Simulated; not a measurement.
Run report: SiC8, geometry relaxation (part 1 of 3)

The run: geometry relaxation of SiC8 (slab, 9 atoms in the cell). Method and program: DFT PBE+D3(BJ), scalar-relativistic, plane waves, PAW, PAW set soft_1, spin-polarised.

The input holds or restrains some coordinates. Figures and captions count atoms from 1; the log counts them from 0 in places.

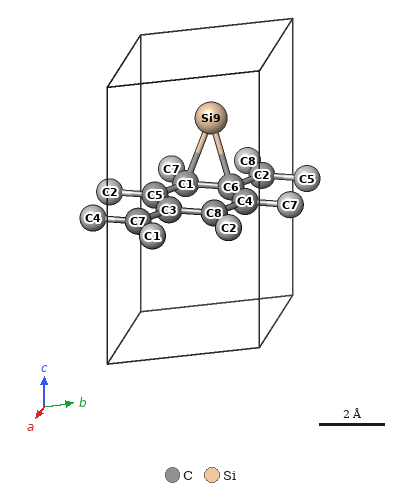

Fig. 1: The input geometry (ball-and-stick view of the cell of the calculation, with the vacuum cut short, seen slightly off an axis; neighbours outside the cell are drawn fainter; atoms are numbered from 1 in the order of the input).

### Summary

- outcome: converged under the restraints of the input
- electrons treated: 36
- free energy: −2640.3189 eV
- work function, top face: 3.61 eV
- work function, bottom face: 3.71 eV
- Fermi energy: −0.512 eV
- gap on the k-point mesh: none (metallic)
- net moment of the cell: 0.12 μB
- integrated absolute moment: 0.21 μB
- final volume: 326.44 Å³
- work function (upper face): 3.61 eV
- largest force (length of the vector) at the end, held atoms and coordinates included: 1.422 eV/Å
- hardware: 1 thread of Arm Neoverse N1, 98 GiB of memory available, shared host
- wall time: 6.4 min
- peak memory: 0.57 GiB

### The input
```yaml
crystal:
  lattice:
    - [4.9314011751, 0.0, 0.0]
    - [-2.4657005876, 4.2707186939, 0.0]
    - [0.0, 0.0, 15.5]
  atoms:
    - { symbol: C, position: [0.1666666667, 0.3333333333, 0.2580645161] }
    - { symbol: C, position: [0.1666666667, 0.8333333333, 0.2580645161] }
    - { symbol: C, position: [0.6666666667, 0.3333333333, 0.2580645161] }
    - { symbol: C, position: [0.6666666667, 0.8333333333, 0.2580645161] }
    - { symbol: C, position: [0.3333333333, 0.1666666667, 0.2580645161] }
    - { symbol: C, position: [0.3333333333, 0.6666666667, 0.2580645161] }
    - { symbol: C, position: [0.8333333333, 0.1666666667, 0.2580645161] }
    - { symbol: C, position: [0.8333333333, 0.6666666667, 0.2580645161] }
    - { symbol: Si, position: [0.1666666667, 0.5, 0.3906333581], spin: 2.0 }
basis:
  ecutwfc: 420
kpoints:
  mp_grid: { grid: [6, 6, 1] }
hamiltonian:
  xc: pbe
  pseudopotentials: { kind: paw, paw: { folder: soft_1 } }
  dispersion: d3bj
scf:
  occupations: { method: gaussian, width: 0.1 }
output:
  forces: true
  eigenvalues: true
  populations: true
magnetization:
  spin_polarized: true
relax:
  adjacent_minimum: "off"
  f_tol: 0.025
  max_steps: 16
  constraints: [{ sites: [0, 1, 2, 3, 4, 5, 6, 7] }, { sites: [8], fix: xy }]
efield:
  axis: 3
  dipole_correction: true
  ramp_width: 0.04
```

Launch command:
```bash
dft run input.yaml --threads 1 --pin off --max-ram 3072MiB --backend cpu --events-out ev --progress --plain --runs-dir out
```

### Output
```
Engine: dft, aarch64-unknown-linux-gnu
Pseudopotentials: kind: paw
Pseudopotential: C, paw, valence charge 4, recommended cutoff 420 eV (normal), [file]
Pseudopotential: Si, paw, valence charge 4, recommended cutoff 420 eV (normal), [file]
Functional definition: PBE
  parameter kappa = 0.804
  parameter beta = 0.06672455060314922
  exchange = pbe_x(kappa = kappa, mu = beta*pi^2/3)
  correlation = pbe_c(beta = beta)
Crystal: 9 atoms, lattice volume = 326.440 Å³
Basis set: ecut = 420 eV, 6429 PW (Γ), exchange–correlation on 72×72×216 points (8 copies of the dense FFT grid, shifted against one another)
Bands: 28, of which v1, the nominal top of the filled ones, is band 18 counted from 1 (17 counted from 0)
Symmetry: 2 space group operations
k-points: 13 of 36 (time reversal used)
Non-local potential: C, projectors of the file, l = 0: 2, l = 1: 2, l = 2: 1
Non-local potential: Si, projectors of the file, l = 0: 2, l = 1: 2, l = 2: 1
PAW form: soft (Blöchl's): semilocal exchange-correlation on the pseudo side does not see the compensation charge
PAW one-centre angular grid: C, 110 points (default); XC on 64 Gauss nodes
PAW one-centre angular grid: Si, 110 points (default); XC on 64 Gauss nodes
Initial density: superposition of atomic densities (neutral atoms: chi_scale 0, normalization atom)
Starting moments: Σ|m| = 2 μB on 1 of 9 sites
Initial wavefunctions: pseudopotential atomic-orbital guess
Functional: x = pbe(κ = 0.804, μ = 0.2195149727645171), c = pbe(β = 0.06672455060314922)
SCF iter   1: F=—  HF=-2646.900939 eV  |F-HF|=—  |Δ(HF+E_count)|=         —  Δρ=3.58e-2 (↑3.58e-2 ↓3.18e-2)  dr2=2.52e1  dr2_m=3.37e-1  M=0.116 μB ∫|m|=0.229 μB  β_m=0.30  ethr=3.10e-3  p=0.000 e·Å  D=2.66e-7 V/Å  ΔV_dip=-0.00 eV  dr2_dipole=2.06e0  V_vac-E_F(+/−)=6.69/6.69 eV  ⟨swp⟩=9.7  Hψ=4850  notcnv=0  defer=12
efield: sawtooth ramp at fractional position 0.8043 (placed from the atoms, in the widest stretch of the axis that holds none; the zero of the levels goes with the place), width 0.0400; the density the first Hamiltonian is built on has a dipole p = 0.000 e·Å; the dipole correction subtracts the counter field D = 2.66e-7 V/Å, which shifts the + side's vacuum level by -0.00 eV against the − side's; the planar-averaged density in the ramp window peaks in size at 5.9e-7 e/Å³
preconditioner: auto → LDOS  [metal: Δε(μ)=0.078 eV  Ē_g=13.879 eV  σ=0.100 eV  W_gap=0.37  n_scr=38 (ndim 8)  ℏωp=11.6 eV  f_vac=0.622  D(μ)=1.27/eV (n_scr^D=4)]
spin=Collinear: LDOS preconditioning applied to the charge; magnetization (m = ρ↑ − ρ↓) channel mixes plain (no charge-response kernel on spin).
SCF iter   2: F=—  HF=-2642.124893 eV  |F-HF|=—  |Δ(HF+E_count)|=    4.78e0  Δρ=2.17e-2 (↑2.17e-2 ↓1.98e-2)  dr2=7.82e0  dr2_m=1.11e-1  M=0.414 μB ∫|m|=0.495 μB  β_m=0.30  ethr=3.10e-3  p=0.154 e·Å  D=8.55e-2 V/Å  ΔV_dip=-1.33 eV  dr2_dipole=3.81e-1  V_vac-E_F(+/−)=4.49/5.82 eV  ⟨swp⟩=3.2  Hψ=1660  notcnv=0  defer=125  κ⁻¹=1.0e0(r=1)
SCF iter   3: F=—  HF=-2640.604050 eV  |F-HF|=—  |Δ(HF+E_count)|=    1.52e0  Δρ=8.22e-3 (↑8.22e-3 ↓8.04e-3)  dr2=3.21e0  dr2_m=2.28e-2  M=0.930 μB ∫|m|=0.986 μB  β_m=0.30  ethr=3.10e-3  p=0.256 e·Å  D=1.42e-1 V/Å  ΔV_dip=-2.20 eV  dr2_dipole=9.91e-1  V_vac-E_F(+/−)=2.86/5.06 eV  ⟨swp⟩=4.8  Hψ=1877  notcnv=0  defer=98  κ⁻¹=6.4e-3(r=2)
SCF iter   4: F=—  HF=-2641.009208 eV  |F-HF|=—  |Δ(HF+E_count)|=   4.05e-1  Δρ=9.14e-3 (↑9.14e-3 ↓9.00e-3)  dr2=5.77e0  dr2_m=1.36e-2  M=0.872 μB ∫|m|=0.921 μB  β_m=0.30  ethr=3.10e-3  p=0.329 e·Å  D=1.82e-1 V/Å  ΔV_dip=-2.83 eV  dr2_dipole=1.79e0  V_vac-E_F(+/−)=2.57/5.39 eV  ⟨swp⟩=2.8  Hψ=1093  notcnv=0  defer=95  κ⁻¹=1.7e-3(r=3)
SCF iter   5: F=—  HF=-2640.305972 eV  |F-HF|=—  |Δ(HF+E_count)|=   7.03e-1  Δρ=4.17e-3 (↑4.17e-3 ↓4.17e-3)  dr2=7.99e-1  dr2_m=8.72e-3  M=0.743 μB ∫|m|=0.813 μB  β_m=0.30  ethr=3.10e-3  p=0.079 e·Å  D=4.35e-2 V/Å  ΔV_dip=-0.67 eV  dr2_dipole=1.99e-1  V_vac-E_F(+/−)=3.35/4.03 eV  ⟨swp⟩=4.3  Hψ=1246  notcnv=0  defer=90  κ⁻¹=1.2e-4(r=4)
SCF iter   6: F=—  HF=-2640.264595 eV  |F-HF|=—  |Δ(HF+E_count)|=   4.14e-2  Δρ=2.61e-3 (↑2.59e-3 ↓2.61e-3)  dr2=1.81e-1  dr2_m=6.62e-3  M=0.643 μB ∫|m|=0.743 μB  β_m=0.30  ethr=2.22e-3  p=0.031 e·Å  D=1.70e-2 V/Å  ΔV_dip=-0.26 eV  dr2_dipole=3.97e-2  V_vac-E_F(+/−)=3.55/3.81 eV  ⟨swp⟩=2.7  Hψ=1032  notcnv=0  defer=79  κ⁻¹=8.5e-5(r=5)
SCF iter   7: F=—  HF=-2640.274559 eV  |F-HF|=—  |Δ(HF+E_count)|=   9.96e-3  Δρ=1.91e-3 (↑1.91e-3 ↓1.44e-3)  dr2=3.22e-2  dr2_m=6.45e-3  M=0.529 μB ∫|m|=0.661 μB  β_m=0.30  ethr=5.02e-4  p=-0.022 e·Å  D=-1.24e-2 V/Å  ΔV_dip=0.19 eV  dr2_dipole=9.35e-3  V_vac-E_F(+/−)=3.79/3.59 eV  ⟨swp⟩=3.3  Hψ=981  notcnv=0  defer=78  κ⁻¹=4.3e-5(r=6)
SCF iter   8: F=—  HF=-2640.281143 eV  |F-HF|=—  |Δ(HF+E_count)|=   6.58e-3  Δρ=1.21e-3 (↑1.21e-3 ↓1.16e-3)  dr2=1.59e-3  dr2_m=3.96e-3  M=0.506 μB ∫|m|=0.651 μB  β_m=0.30  ethr=8.94e-5  p=0.001 e·Å  D=7.32e-4 V/Å  ΔV_dip=-0.01 eV  dr2_dipole=8.47e-5  V_vac-E_F(+/−)=3.67/3.68 eV  ⟨swp⟩=2.0  Hψ=1089  notcnv=0  defer=91  κ⁻¹=2.5e-5(r=7)
SCF iter   9: F=—  HF=-2640.286266 eV  |F-HF|=—  |Δ(HF+E_count)|=   5.12e-3  Δρ=9.85e-4 (↑9.71e-4 ↓9.85e-4)  dr2=1.54e-3  dr2_m=2.78e-3  M=0.475 μB ∫|m|=0.630 μB  β_m=0.30  ethr=4.42e-6  p=0.007 e·Å  D=3.79e-3 V/Å  ΔV_dip=-0.06 eV  dr2_dipole=3.09e-4  V_vac-E_F(+/−)=3.65/3.71 eV  ⟨swp⟩=2.2  Hψ=1109  notcnv=0  defer=91  κ⁻¹=1.6e-6(r=8)
SCF iter  10: F=—  HF=-2640.289559 eV  |F-HF|=—  |Δ(HF+E_count)|=   3.29e-3  Δρ=8.26e-4 (↑8.26e-4 ↓8.18e-4)  dr2=7.15e-5  dr2_m=2.01e-3  M=0.446 μB ∫|m|=0.609 μB  β_m=0.30  ethr=4.27e-6  p=0.007 e·Å  D=3.61e-3 V/Å  ΔV_dip=-0.06 eV  dr2_dipole=8.60e-6  V_vac-E_F(+/−)=3.65/3.71 eV  ⟨swp⟩=2.6  Hψ=1072  notcnv=0  defer=91  κ⁻¹=2.5e-7(r=8)
SCF iter  11: F=—  HF=-2640.291842 eV  |F-HF|=—  |Δ(HF+E_count)|=   2.28e-3  Δρ=7.10e-4 (↑7.10e-4 ↓6.96e-4)  dr2=3.91e-5  dr2_m=1.47e-3  M=0.422 μB ∫|m|=0.592 μB  β_m=0.30  ethr=1.99e-7  p=0.006 e·Å  D=3.06e-3 V/Å  ΔV_dip=-0.05 eV  dr2_dipole=1.71e-6  V_vac-E_F(+/−)=3.66/3.70 eV  ⟨swp⟩=3.0  Hψ=1241  notcnv=0  defer=91  κ⁻¹=1.5e-6(r=8)
SCF iter  12: F=—  HF=-2640.293565 eV  |F-HF|=—  |Δ(HF+E_count)|=   1.72e-3  Δρ=6.08e-4 (↑6.08e-4 ↓5.94e-4)  dr2=3.06e-5  dr2_m=1.08e-3  M=0.401 μB ∫|m|=0.577 μB  β_m=1.20  ethr=1.09e-7  p=0.005 e·Å  D=2.90e-3 V/Å  ΔV_dip=-0.05 eV  dr2_dipole=5.17e-6  V_vac-E_F(+/−)=3.66/3.70 eV  ⟨swp⟩=3.0  Hψ=1304  notcnv=0  defer=91
Mixer restart at iter 12: flushing history
spin-set hold released at iteration 12 (site moments contracting): the magnetisation degrees of freedom join the quasi-Newton model from the next iteration; the mixer history was flushed
SCF iter  13: F=—  HF=-2640.297747 eV  |F-HF|=—  |Δ(HF+E_count)|=   4.18e-3  Δρ=2.98e-4 (↑2.85e-4 ↓2.98e-4)  dr2=6.87e-5  dr2_m=2.41e-4  M=0.334 μB ∫|m|=0.524 μB  β_m=0.43  ethr=8.50e-8  p=0.005 e·Å  D=2.98e-3 V/Å  ΔV_dip=-0.05 eV  dr2_dipole=9.21e-10  V_vac-E_F(+/−)=3.65/3.69 eV  ⟨swp⟩=4.1  Hψ=1821  notcnv=0  defer=91
density mixer auto → msr1: a metal under ldos (density of states about μ 0.79 of a free-electron gas's, 38 screened modes)
SCF iter  14: F=—  HF=-2640.298598 eV  |F-HF|=—  |Δ(HF+E_count)|=   8.50e-4  Δρ=1.91e-4 (↑1.78e-4 ↓1.91e-4)  dr2=3.48e-5  dr2_m=9.57e-5  M=0.309 μB ∫|m|=0.501 μB  β_m=0.72  ethr=8.50e-8  p=0.006 e·Å  D=3.05e-3 V/Å  ΔV_dip=-0.05 eV  dr2_dipole=1.78e-6  V_vac-E_F(+/−)=3.64/3.69 eV  ⟨swp⟩=3.0  Hψ=1403  notcnv=0  defer=91
SCF iter  15: F=—  HF=-2640.299208 eV  |F-HF|=—  |Δ(HF+E_count)|=   6.11e-4  Δρ=8.78e-5 (↑8.63e-5 ↓8.78e-5)  dr2=7.98e-6  dr2_m=2.15e-5  M=0.280 μB ∫|m|=0.469 μB  β_m=0.86  ethr=4.34e-8  p=0.005 e·Å  D=2.96e-3 V/Å  ΔV_dip=-0.05 eV  dr2_dipole=2.72e-8  V_vac-E_F(+/−)=3.64/3.69 eV  ⟨swp⟩=19.5  Hψ=6653  notcnv=0
SCF iter  16: F=—  HF=-2640.299374 eV  |F-HF|=—  |Δ(HF+E_count)|=   1.65e-4  Δρ=5.56e-5 (↑5.12e-5 ↓5.56e-5)  dr2=1.88e-6  dr2_m=8.28e-6  M=0.265 μB ∫|m|=0.451 μB  β_m=0.93  ethr=2.22e-8  p=0.005 e·Å  D=2.96e-3 V/Å  ΔV_dip=-0.05 eV  dr2_dipole=1.28e-7  V_vac-E_F(+/−)=3.64/3.69 eV  ⟨swp⟩=11.2  Hψ=4065  notcnv=0
SCF iter  17: F=—  HF=-2640.299471 eV  |F-HF|=—  |Δ(HF+E_count)|=   9.68e-5  Δρ=3.90e-5 (↑3.90e-5 ↓3.90e-5)  dr2=7.37e-7  dr2_m=4.43e-6  M=0.248 μB ∫|m|=0.430 μB  β_m=0.96  ethr=5.22e-9  p=0.005 e·Å  D=2.95e-3 V/Å  ΔV_dip=-0.05 eV  dr2_dipole=8.39e-10  V_vac-E_F(+/−)=3.64/3.69 eV  ⟨swp⟩=10.7  Hψ=3982  notcnv=0
SCF iter  18: F=—  HF=-2640.299513 eV  |F-HF|=—  |Δ(HF+E_count)|=   4.28e-5  Δρ=3.23e-5 (↑3.23e-5 ↓2.64e-5)  dr2=8.47e-7  dr2_m=2.50e-6  M=0.242 μB ∫|m|=0.420 μB  β_m=0.98  ethr=2.05e-9  p=0.005 e·Å  D=2.93e-3 V/Å  ΔV_dip=-0.05 eV  dr2_dipole=1.05e-7  V_vac-E_F(+/−)=3.64/3.68 eV  ⟨swp⟩=9.7  Hψ=3830  notcnv=0
SCF iter  19: F=—  HF=-2640.299574 eV  |F-HF|=—  |Δ(HF+E_count)|=   6.06e-5  Δρ=1.57e-5 (↑1.37e-5 ↓1.57e-5)  dr2=6.35e-7  dr2_m=5.68e-7  M=0.225 μB ∫|m|=0.395 μB  β_m=0.99  ethr=2.05e-9  p=0.005 e·Å  D=3.01e-3 V/Å  ΔV_dip=-0.05 eV  dr2_dipole=3.93e-8  V_vac-E_F(+/−)=3.64/3.68 eV  ⟨swp⟩=11.7  Hψ=4107  notcnv=0
SCF iter  20: F=—  HF=-2640.299587 eV  |F-HF|=—  |Δ(HF+E_count)|=   1.32e-5  Δρ=7.99e-6 (↑6.45e-6 ↓7.99e-6)  dr2=1.21e-7  dr2_m=1.38e-7  M=0.216 μB ∫|m|=0.382 μB  β_m=1.00  ethr=1.76e-9  p=0.005 e·Å  D=3.01e-3 V/Å  ΔV_dip=-0.05 eV  dr2_dipole=4.13e-10  V_vac-E_F(+/−)=3.64/3.68 eV  ⟨swp⟩=9.8  Hψ=3829  notcnv=0
SCF iter  21: F=—  HF=-2640.299591 eV  |F-HF|=—  |Δ(HF+E_count)|=   4.24e-6  Δρ=4.67e-6 (↑3.17e-6 ↓4.67e-6)  dr2=7.23e-8  dr2_m=4.01e-8  M=0.211 μB ∫|m|=0.374 μB  β_m=1.00  ethr=3.35e-10  p=0.005 e·Å  D=3.02e-3 V/Å  ΔV_dip=-0.05 eV  dr2_dipole=4.87e-9  V_vac-E_F(+/−)=3.64/3.68 eV  ⟨swp⟩=9.7  Hψ=3533  notcnv=0
SCF iter  22: F=-2640.299593 eV  HF=-2640.299593 eV  |F-HF|=5.96e-9  |Δ(HF+E_count)|=   1.42e-6  Δρ=1.46e-6 (↑1.11e-6 ↓1.46e-6)  dr2=1.74e-8  dr2_m=3.34e-9  M=0.207 μB ∫|m|=0.368 μB  ethr=2.01e-10  p=0.005 e·Å  D=3.02e-3 V/Å  ΔV_dip=-0.05 eV  dr2_dipole=1.40e-9  V_vac-E_F(+/−)=3.64/3.68 eV  ⟨swp⟩=8.6  Hψ=3276  notcnv=0
SCF 1 converged in 22 iterations: F = -2640.299593 eV  dr2 = 1.74e-8
  greatest PAW one-centre occupation: 0.748 electrons in one spin orbital (limit 2), on the Si atom at site 8 (counted from 0), in its partial waves of l = 0
relax step   1: F+E_penalty+E_count = -2640.29959284 eV  Δ(F+E_penalty+E_count) = +0.000e0 eV  max|allowed force component| = 4.170e-1 eV/Å  Δτ_max = 0.0000 Å  (22 SCF iters, dr2 threshold 1.56e-5 eV, accepted)
Initial density: handed on by an earlier stage of this run
Starting moments: Σ|m| = 2 μB on 1 of 9 sites; this step starts from the density that it was given
Initial wavefunctions: those handed on with the density
iter 1 solved again at ethr=4.13e-6 eV; its pass at ethr=3.10e-3 eV (dr2=1.49e-3 eV) is discarded
```
